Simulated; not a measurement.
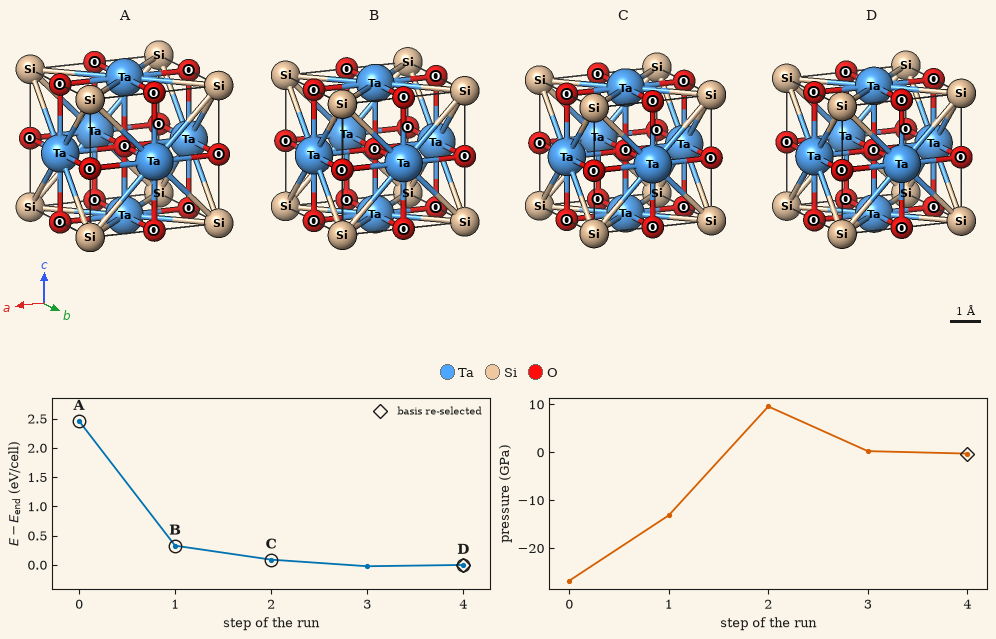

Frames of a relaxation of a crystal of Ta₃SiO₄ (a generated structure, set up in Pm-3m) (coarse preliminary run), marked on the history of the run. Style: ball-and-stick. Shown: the cell of the calculation, from a free direction.

Level of theory: DFT PBE, scalar-relativistic, plane waves, PAW. Settings: plane-wave cutoff 420 eV; k-point mesh 4 × 4 × 4; occupations gaussian; smearing width 0.1 eV; collinear spin; cell and atoms relaxed; force threshold 0.04 eV/Å; at most 70 steps.

> Describe the path.

The atoms keep their places relative to the cell (all moves are under 0.005 Å). Cell: a = b = c 4.873 → 4.515 Å (−7.3 %). Volume −20.5 %. Among the contacts that change: Ta–Ta 3.446 → 3.193 Å, Si–Ta 3.446 → 3.193 Å, O–Ta 2.437 → 2.258 Å. The space group stays Pm-3m (No. 221). After 3 accepted moves (4 points after the start) the energy has fallen by 2.461 eV per cell of the calculation. All forces vanish by symmetry, so only the cell relaxes. The pressure goes from −26.78 to −0.25 GPa. The SCF was repeated once at an unchanged geometry on a basis and grid sized afresh for the cell, which shifted the energy by 22.0 meV per cell of the calculation at most. The program noted that the starting moments weren't kept. Energy changes below include the shifts from bases selected anew. From step 0 to 1: volume −13.9 %, energy −2.132 eV per cell of the calculation. From step 1 to 2: volume −11.8 %, energy −0.239 eV per cell of the calculation. From step 2 to 4: volume +4.7 %, energy −90.4 meV per cell of the calculation.

Timing: the PBE cell relaxation behind this (8 atoms in its input) took 2 min of wall time on one thread of Arm Neoverse N1, with a peak memory of 0.43 GiB. Launch command: `dft run input.yaml --threads 1 --pin off --max-ram 2048MiB --backend cpu --events-out ev --progress --plain --runs-dir out`. The host was shared with other jobs. The program was a development build.
